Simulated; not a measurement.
## Electronic structure of C2H12CoN6 (doublet) in real space

```csv
atom,x (Å),y (Å),z (Å)
Co,0.0006,0.0007,0.0000
C,-0.0035,-0.0010,1.8950
N,-0.0014,-0.0033,3.0708
C,0.0049,0.0006,-1.8950
N,0.0044,-0.0024,-3.0708
N,2.1434,0.0030,0.0104
H,2.5315,-0.4054,-0.8423
H,2.5178,-0.5073,0.8128
H,2.5414,0.9417,0.0759
N,-2.1429,-0.0034,-0.0027
H,-2.5245,0.3799,-0.8699
H,-2.5244,0.5302,0.7809
H,-2.5416,-0.9398,0.0887
N,-0.0029,2.1438,-0.0030
H,0.3815,2.5289,0.8622
H,-0.9398,2.5412,-0.0940
H,0.5287,2.5232,-0.7891
N,0.0024,-2.1426,-0.0047
H,-0.5107,-2.5186,-0.8045
H,-0.4051,-2.5266,0.8502
H,0.9401,-2.5429,-0.0710
```

Geometry: r2SCAN-D4/def2-SVP.

The calculation used UKS PBE0-D4/def2-TZVP.

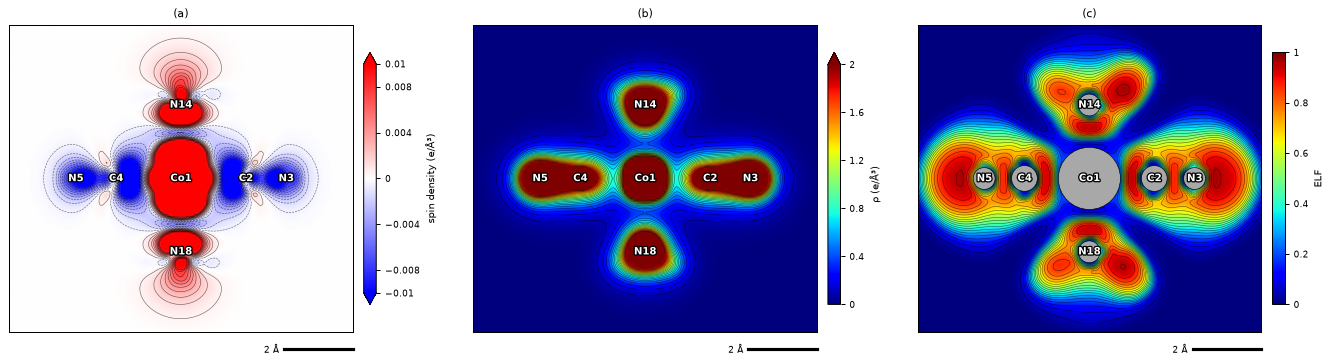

Figure 1. (a) spin density; (b) total electron density; (c) electron localisation function on the plane of atoms C4, Co1 and N18. Grey discs cover the atomic cores in the ELF map.

### What do the fields say about this system?

Atoms in the plane: Co, C and N.
C–N (1.18 Å): ρ is about 3.6 e/Å³ halfway; the ELF peaks at about 0.85 between the atoms; a multiple bond.
C–Co (1.90 Å): the density is about 0.79 e/Å³ at the midpoint; the ELF peaks at about 0.90 in the valence shell of C, 0.5 Å from its nucleus, and is about 0.35 at the midpoint.
Co–N (2.14 Å): the density is about 0.42 e/Å³ at the midpoint; the ELF peaks at about 0.95 in the valence shell of N, 0.7 Å from its nucleus, and is about 0.20 at the midpoint.
The ELF also peaks beside N3 and N5, away from the bonds: non-bonding electrons, paired or unpaired.
The unpaired spin (1 electron) lies mostly on Co1 (about 0.9), in electrons by Hirshfeld's partition.

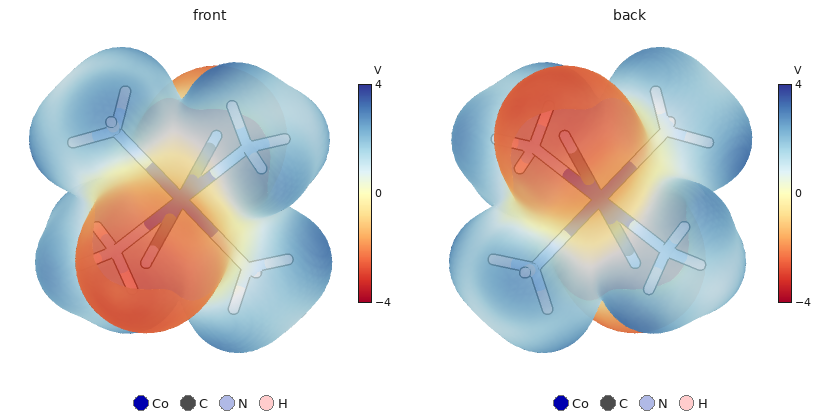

Figure 2. The molecular electrostatic potential painted on the density surface at 0.004 e/bohr³, seen from the front and from behind; red is negative and blue positive.

### Where is the surface potential most negative and most positive?

The most negative region (about −2.9 V) lies over N3 and N5, the most positive (about +3.1 V) over H9, H13, H16 and H21.

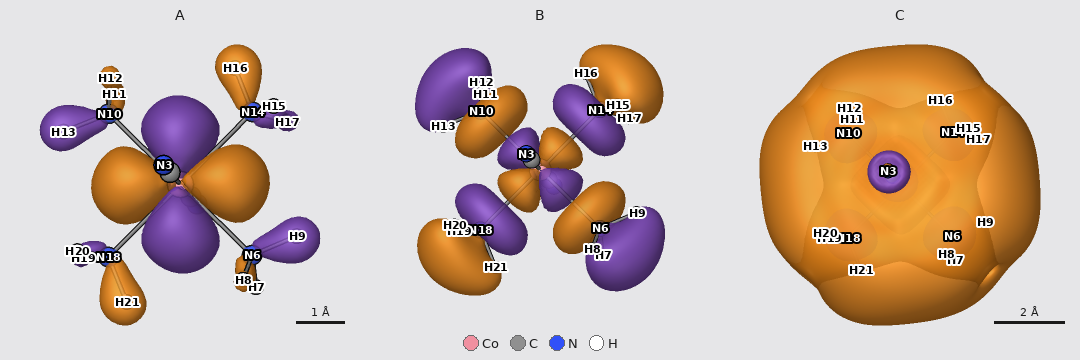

Figure 3. Three frontier orbitals at ±0.04 Å⁻³ᐟ² (orange and purple are the two phases), in no order.

### Order the three orbitals by energy and name them. All are α orbitals.

A is the HOMO−1 (α) (−6.42 eV). It lies mainly on Co1 (about 95 %). B is the HOMO (α) (−5.45 eV). By Hirshfeld shares it lies mainly on Co1 (about 55 %), N6 (about 10 %), N14 (about 10 %), N10 (about 10 %) and N18 (about 10 %). C is the LUMO (α) (−0.83 eV). No atom holds more than about 30 % of it (Hirshfeld); by element the shares are H 45 %, Co 25 %, N 20 % and C 10 %.

### What is the gap between the highest occupied and lowest empty α orbitals?

4.62 eV between the orbital energies.

Timing: the PBE0-D4/def2-TZVP single point behind this (21 atoms in its input) took 89 s of wall time on 4 threads of Arm Neoverse V2. The command was `dft run in.yaml --threads 4 --pin off --events-out ev --progress --plain --max-ram 9574MiB`. The host was shared, and the program was a development build.
